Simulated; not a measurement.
# CH5ClOSi: a changed input and its effect

System: CH5ClOSi.
Method of run 1: RKS PBE-D4/def2-TZVPP.

The geometry comes from this level: PBE0-D4/def2-TZVP. Text and figures count atoms from 1; the logs count them from 0 in places.

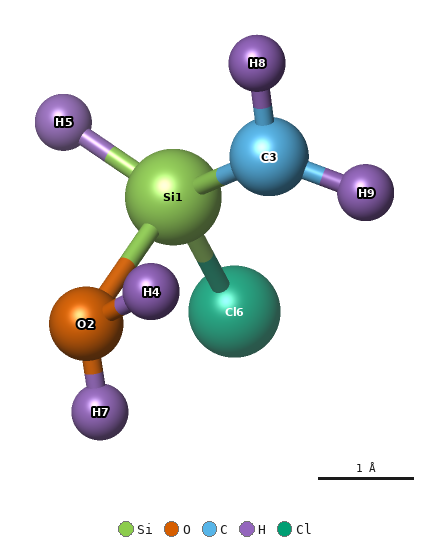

Figure 1. The input geometry (ball-and-stick view, seen at a tilt; atoms are numbered from 1 in the order of the input). Bond lengths as drawn: Cl–Si 2.06 Å, C–H 1.09 Å, C–Si 1.74 Å, H–O 0.97 to 1.05 Å, H–Si 1.48 Å and O–Si 1.91 Å.

### Input file, run 1
```yaml
crystal:
  periodic: [false, false, false]
  atoms:
    - {symbol: Si, position_ang: [-0.133639, 0.547633, 0.529662]}
    - {symbol: O, position_ang: [1.341949, -0.625592, 0.246676]}
    - {symbol: C, position_ang: [-0.772415, 0.241788, -1.055759]}
    - {symbol: H, position_ang: [0.840427, -0.735138, -0.664206]}
    - {symbol: H, position_ang: [0.600308, 1.766621, 0.918486]}
    - {symbol: Cl, position_ang: [-0.883236, -0.345126, 2.232247]}
    - {symbol: H, position_ang: [1.370645, -1.449374, 0.754575]}
    - {symbol: H, position_ang: [-0.767126, 1.053103, -1.778367]}
    - {symbol: H, position_ang: [-1.597013, -0.453915, -1.183413]}
basis:
  gaussian: {orbitals: def2-TZVPP}
hamiltonian: {xc: pbe, dispersion: d4}
```

Launched with:
```bash
dft run in.yaml --threads 4 --pin off --events-out ev --progress --plain --max-ram 9574MiB
```

Hardware: 4 threads of Arm Neoverse V2, 23 GiB of memory available, shared host.

### Output (run 1)
```
Functional definition: PBE
  parameter kappa = 0.804
  parameter beta = 0.06672455060314922
  exchange = pbe_x(kappa = kappa, mu = beta*pi^2/3)
  correlation = pbe_c(beta = beta)
1208 factors; their error is unknown
mean field evaluation 1: about -23539.6509 eV, gradient 8.5e1 eV
mean field evaluation 2: about -23488.5083 eV, gradient 1.4e2 eV
mean field evaluation 4: about -23554.7055 eV, gradient 1.3e1 eV
mean field evaluation 8: about -23555.0604 eV, gradient 2.1e-1 eV
mean field evaluation 16: about -23555.0313 eV, gradient 1.8e-4 eV
mean field -23555.03130821 eV, -865.6314344029 hartree, gradient 5.1e-5 eV, S^2 0.000000; 0 other end points of the search recorded, 0 dependent functions left out
reference -23555.03134765 eV, -865.6314358523 hartree; 25, 25 occupied and 191, 191 virtual orbitals, 1208 factors
Total energy: -23555.22347183 eV, -865.6384962857 hartree
```

For run 2 the input was changed thus:
```diff
-    - {symbol: Si, position_ang: [-0.133639, 0.547633, 0.529662]}
-    - {symbol: O, position_ang: [1.341949, -0.625592, 0.246676]}
-    - {symbol: C, position_ang: [-0.772415, 0.241788, -1.055759]}
-    - {symbol: H, position_ang: [0.840427, -0.735138, -0.664206]}
-    - {symbol: H, position_ang: [0.600308, 1.766621, 0.918486]}
-    - {symbol: Cl, position_ang: [-0.883236, -0.345126, 2.232247]}
-    - {symbol: H, position_ang: [1.370645, -1.449374, 0.754575]}
-    - {symbol: H, position_ang: [-0.767126, 1.053103, -1.778367]}
-    - {symbol: H, position_ang: [-1.597013, -0.453915, -1.183413]}
+    - {symbol: Si, position_ang: [-0.211500, 0.572568, 0.456953]}
+    - {symbol: O, position_ang: [1.452478, -0.667546, 0.302923]}
+    - {symbol: C, position_ang: [-0.998670, 0.392102, -1.039548]}
+    - {symbol: H, position_ang: [1.212054, -0.980569, -0.587608]}
+    - {symbol: H, position_ang: [0.602293, 1.737175, 0.847636]}
+    - {symbol: Cl, position_ang: [-0.861801, -0.419604, 2.148341]}
+    - {symbol: H, position_ang: [1.428663, -1.424859, 0.903781]}
+    - {symbol: H, position_ang: [-0.860595, 1.143345, -1.809307]}
+    - {symbol: H, position_ang: [-1.763023, -0.352612, -1.223271]}
```

Predict how the results change.

With the same method and basis, run 2 lies 0.5 kcal/mol lower.

### Output (run 2)
```
Functional definition: PBE
  parameter kappa = 0.804
  parameter beta = 0.06672455060314922
  exchange = pbe_x(kappa = kappa, mu = beta*pi^2/3)
  correlation = pbe_c(beta = beta)
1208 factors; their error is unknown
mean field evaluation 1: about -23538.3748 eV, gradient 8.8e1 eV
mean field evaluation 2: about -23485.2923 eV, gradient 1.4e2 eV
mean field evaluation 4: about -23554.4025 eV, gradient 1.8e1 eV
mean field evaluation 8: about -23555.0774 eV, gradient 2.3e-1 eV
mean field evaluation 16: about -23555.0488 eV, gradient 1.8e-4 eV
mean field -23555.04877696 eV, -865.6320763677 hartree, gradient 1.7e-5 eV, S^2 0.000000; 0 other end points of the search recorded, 0 dependent functions left out
reference -23555.04881684 eV, -865.6320778333 hartree; 25, 25 occupied and 191, 191 virtual orbitals, 1208 factors
Total energy: -23555.24622125 eV, -865.6393323116 hartree
```

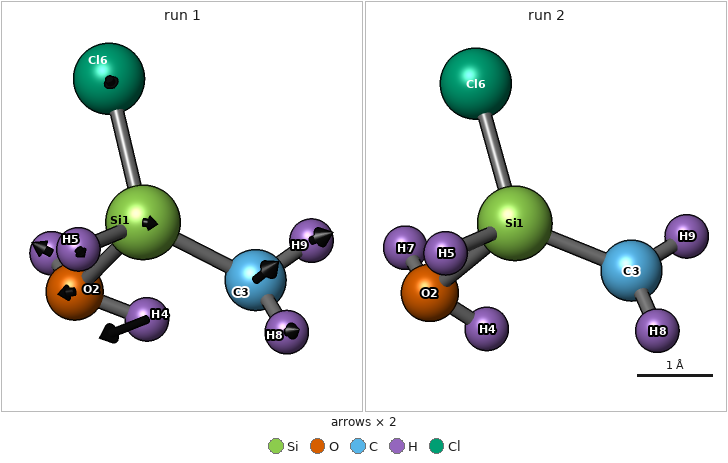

Figure 2. The two input geometries at one scale (ball-and-stick view, seen at a tilt). The black arrows on the first give the shifts of the atoms after the best rigid fit, magnified 2 times. The largest move after the best rigid fit is that of H4, 0.45 Å. Largest moves by element: H 0.45 Å, C 0.27 Å, O 0.13 Å, Cl 0.11 Å, Si 0.11 Å. Among the contacts that change: Si1–O2 1.906 → 2.081 Å, O2–H4 1.046 → 0.974 Å, Si1–C3 1.736 → 1.701 Å.

### The two runs side by side

```csv
quantity,run 1,run 2
outcome,converged,converged
total energy (hartree),−865.638496,−865.639332
basis functions,216,216
wall time (shared host),1.6 s,1.6 s
```
